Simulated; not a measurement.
# Calculations on Si$_{3}$N$_{3}$H$_{13}$

Part 1: Relaxation

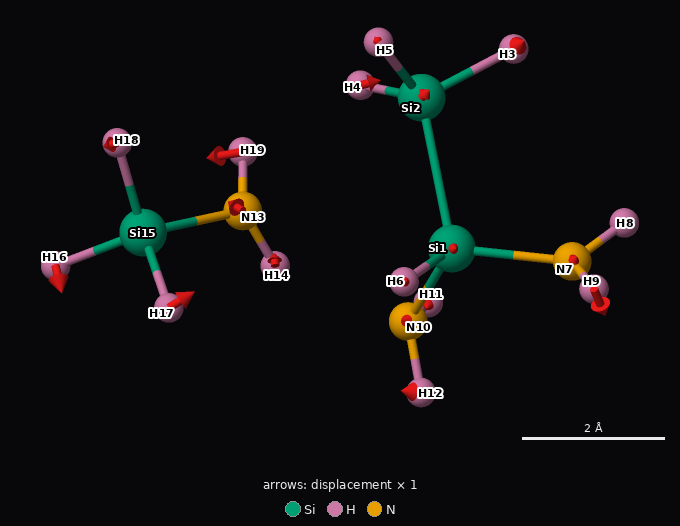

A relaxation of Si3N3H13. The starting structure is drawn; red arrows show the displacements, at their true length. The two geometries are superimposed by the best rigid fit.

Style: ball-and-stick. Shown face on.

The run was meant to prepare an end point of a later path (reaction) calculation, from a guessed geometry; whether the relaxed structure still is that end point isn't judged here.

Method: RKS PBE/def2-SVP.

Input file:
```yaml
crystal:
  periodic: [false, false, false]
  atoms:
    - { symbol: Si, position_ang: [-0.303309, 0.163245, 0.073641] }
    - { symbol: Si, position_ang: [-0.666858, 0.164257, 2.304161] }
    - { symbol: H, position_ang: [-1.86045, 1.044874, 2.609837] }
    - { symbol: H, position_ang: [-1.010159, -1.178807, 2.912226] }
    - { symbol: H, position_ang: [0.497221, 0.748653, 3.059047] }
    - { symbol: H, position_ang: [1.120671, 0.381325, -0.351332] }
    - { symbol: "N", position_ang: [-1.159503, 1.499949, -0.6645] }
    - { symbol: H, position_ang: [-2.038751, 1.880343, -0.307245] }
    - { symbol: H, position_ang: [-0.669298, 2.173436, -1.258907] }
    - { symbol: "N", position_ang: [-0.752635, -1.453368, -0.519] }
    - { symbol: H, position_ang: [-1.669823, -1.800195, -0.211922] }
    - { symbol: H, position_ang: [-0.687861, -1.574381, -1.538018] }
    - { symbol: "N", position_ang: [1.372934, -1.902497, 1.518432] }
    - { symbol: H, position_ang: [0.766587, -2.175363, 0.722656] }
    - { symbol: Si, position_ang: [3.0795, -2.302349, 1.508544] }
    - { symbol: H, position_ang: [3.416715, -3.777767, 1.544295] }
    - { symbol: H, position_ang: [3.675854, -1.737947, 0.247387] }
    - { symbol: H, position_ang: [3.727063, -1.669885, 2.710141] }
    - { symbol: H, position_ang: [0.832502, -2.040823, 2.396957] }
basis:
  gaussian: { orbitals: def2-SVP }
hamiltonian:
  xc: pbe
relax:
  f_tol: 0.03
  max_steps: 50
```

Command:
```bash
dft run input.yaml --threads 4 --pin off --max-ram 5120MiB --backend cpu --events-out ev --progress --plain --runs-dir out
```

Question: Describe the change and its energy.

Answer: The largest move after the best rigid fit is that of H19, 0.65 Å. By element the largest moves are H 0.65 Å, N 0.35 Å, Si 0.18 Å. Some distances before and after: Si1–Si2 2.260 → 2.360 Å, N13–H19 1.041 → 1.024 Å, N13–Si15 1.753 → 1.748 Å. Among the angles between lasting bonds that change: N7–Si1–N10 115.5° → 120.9°, Si2–Si1–N7 109.7° → 105.8°, Si1–N7–H8 123.9° → 120.2°. The energy falls by 4.39 kcal/mol in 13 accepted moves (16 points after the start). Largest force component: 1.2 eV/Å at the start, 0.018 eV/Å at the end. The line search rejected the trial steps at points 3, 6, 14 of the run, counted from 0.

Part 2: Relaxation

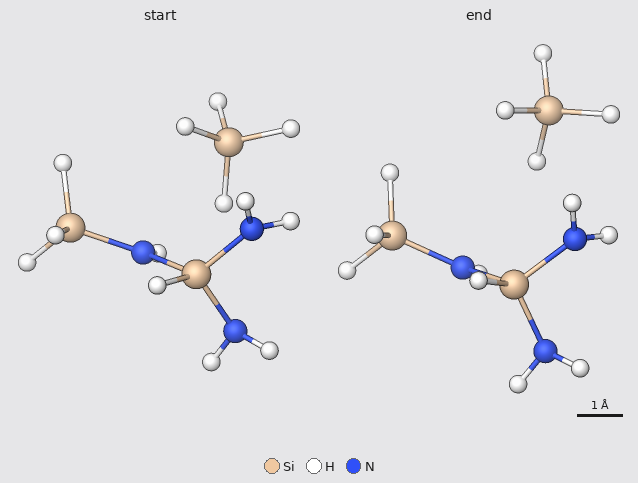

The structure of Si3N3H13 before (left) and after (right) a relaxation, at one scale.

A ball-and-stick model, seen at a tilt.

The run was meant to prepare an end point of a later path (reaction) calculation, from a guessed geometry; whether the relaxed structure still is that end point isn't judged here.

The calculation used RKS PBE/def2-SVP.

The input:
```yaml
crystal:
  periodic: [false, false, false]
  atoms:
    - { symbol: Si, position_ang: [0.23886, -0.604018, -0.389305] }
    - { symbol: Si, position_ang: [-0.450744, 0.059296, 2.914294] }
    - { symbol: H, position_ang: [-1.56836, 1.064831, 2.854728] }
    - { symbol: H, position_ang: [-0.444879, -0.440146, 4.342094] }
    - { symbol: H, position_ang: [0.864741, 0.724792, 2.654858] }
    - { symbol: H, position_ang: [1.39928, -0.13491, -1.223414] }
    - { symbol: "N", position_ang: [-0.563959, 0.87392, 0.051786] }
    - { symbol: H, position_ang: [-1.507988, 0.898011, 0.433583] }
    - { symbol: H, position_ang: [-0.075356, 1.76715, 0.12912] }
    - { symbol: "N", position_ang: [-1.039375, -1.577229, -1.056834] }
    - { symbol: H, position_ang: [-0.809169, -2.535181, -1.325528] }
    - { symbol: H, position_ang: [-1.670275, -1.149343, -1.739543] }
    - { symbol: "N", position_ang: [1.047361, -1.718231, 0.76376] }
    - { symbol: H, position_ang: [0.43419, -2.355206, 1.277767] }
    - { symbol: Si, position_ang: [2.747497, -1.818743, 1.170484] }
    - { symbol: H, position_ang: [3.269597, -3.226913, 1.029492] }
    - { symbol: H, position_ang: [3.495894, -0.912996, 0.234893] }
    - { symbol: H, position_ang: [3.031674, -1.375053, 2.586162] }
    - { symbol: H, position_ang: [-0.728589, -1.097332, 2.048004] }
basis:
  gaussian: { orbitals: def2-SVP }
hamiltonian:
  xc: pbe
relax:
  f_tol: 0.03
  max_steps: 50
```

Command:
```bash
dft run input.yaml --threads 4 --pin off --max-ram 5120MiB --backend cpu --events-out ev --progress --plain --runs-dir out
```

Describe what moved and what it gained.

Answer. The largest move after the best rigid fit is that of H4, 1.16 Å. By element the largest moves are H 1.16 Å, Si 0.72 Å, N 0.60 Å. Among the contacts that change: Si1–Si2 3.439 → 4.330 Å, Si1–N13 1.796 → 1.760 Å, Si2–H19 1.472 → 1.501 Å, Si2–H4 1.513 → 1.505 Å. Bond angles that change, for instance: N7–Si1–N13 124.9° → 120.7°, H5–Si2–H19 114.4° → 110.6°, H3–Si2–H4 105.1° → 108.2°. The energy falls by 0.393 eV in 16 accepted moves (17 points after the start). The largest force component goes from 0.81 to 0.02 eV/Å. The line search rejected the trial step at point 10 of the run, counted from 0. The forces were under the threshold at step 11 (counted from 0), but the run went on from there.

Part 3: Path

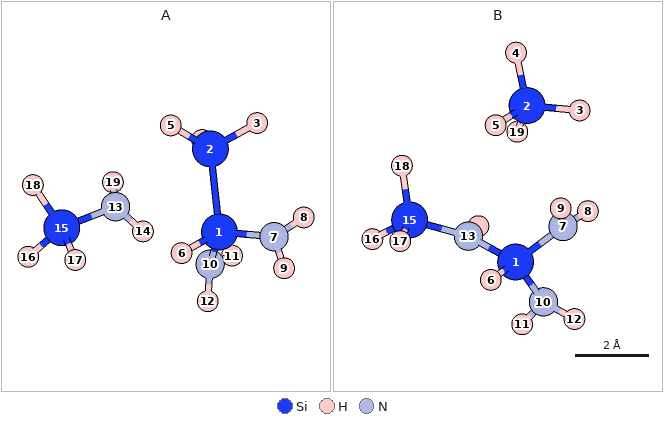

The two relaxed end points of a path for Si₃N₃H₁₃. The picture is a ball-and-stick view, seen at a tilt.

All numbers below come from RKS PBE/def2-SVP.

Run with 9 movable images; climbing image; force threshold 0.05 eV/Å; iteration limit 60.

Start:
```xyz
19

Si   -0.2737    0.2700    0.0396
Si   -0.6901    0.3338    2.3619
H    -1.7624    1.3692    2.6302
H    -1.2257   -0.9730    2.8898
H     0.5230    0.7378    3.1507
H     1.1586    0.4610   -0.3718
N    -1.1422    1.6275   -0.6365
H    -2.0853    1.8491   -0.3087
H    -1.0143    1.9143   -1.6107
N    -0.6159   -1.3937   -0.4964
H    -1.5537   -1.7672   -0.3122
H    -0.3501   -1.6319   -1.4592
N     1.3213   -2.1628    1.7418
H     0.6930   -2.1895    0.9167
Si    3.0429   -2.3183    1.4832
H     3.5564   -3.6985    1.1178
H     3.4190   -1.3953    0.3550
H     3.7638   -1.9114    2.7421
H     0.9056   -2.6784    2.5229
```

End:
```xyz
19

Si    0.3599   -0.6634   -0.6291
Si   -0.5687    0.3903    3.4668
H    -1.7054    1.2359    2.9596
H    -0.5889    0.4273    4.9708
H     0.7393    0.9441    2.9805
H     1.5550    0.1029   -1.1293
N    -0.7301    0.5655   -0.0580
H    -1.6661    0.3444    0.2868
H    -0.3862    1.4520    0.3133
N    -0.6177   -1.6182   -1.7047
H    -0.2235   -2.4783   -2.0928
H    -1.2016   -1.1403   -2.3945
N     1.0452   -1.8423    0.4833
H     0.3707   -2.5396    0.8219
Si    2.6367   -1.9145    1.2094
H     3.2490   -3.2864    1.0638
H     3.5089   -0.9098    0.5100
H     2.6362   -1.5982    2.6878
H    -0.7423   -1.0289    3.0110
```

**What barrier does the band find between them, and by what path?**

The energy climbs by 1.52 eV to image 6 and then falls by 2.06 eV, so the end point sits at −0.54 eV. Breaking: N13–H19 (1.02 → 1.10 at the top → 3.20 Å), Si1–Si2 (2.36 → 3.07 at the top → 4.33 Å). Forming: Si1–N13 (3.37 → 2.00 at the top → 1.76 Å), Si2–H19 (3.41 → 2.21 at the top → 1.50 Å). The band converged in 31 iterations, with a climbing image at the top. At the top, the vibrational analysis gives one imaginary mode (251i cm⁻¹), as a transition state must have.

Energies of the converged images:

| image | path (Å) | E (eV) |
| --- | --- | --- |
| 0 | 0.00 | 0.000 |
| 1 | 1.66 | 0.029 |
| 2 | 3.33 | 0.134 |
| 3 | 4.99 | 0.172 |
| 4 | 6.66 | 0.303 |
| 5 | 8.34 | 0.715 |
| 6 | 10.01 | 1.518 |
| 7 | 11.62 | -0.326 |
| 8 | 13.23 | -0.515 |
| 9 | 14.85 | -0.540 |
| 10 | 16.46 | -0.540 |

The geometry at the top of the path:

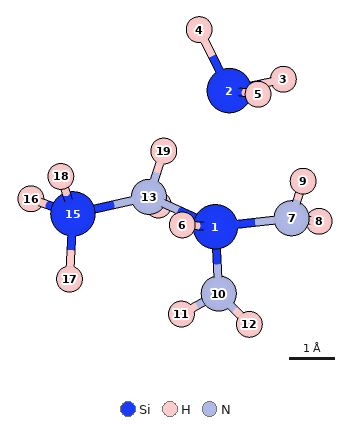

Wall-clock times: PBE/def2-SVP relaxation (2 runs, 19 atoms), 39 to 42 s each; PBE/def2-SVP vibrational analysis, 3.5 min; PBE/def2-SVP path search (19 atoms), 12 min. They ran on 4 threads of Intel Xeon Platinum 8259CL (Skylake/Cascade Lake). This isn't a like-for-like benchmark. The hosts were shared, so the times are rough. The program was a development build.
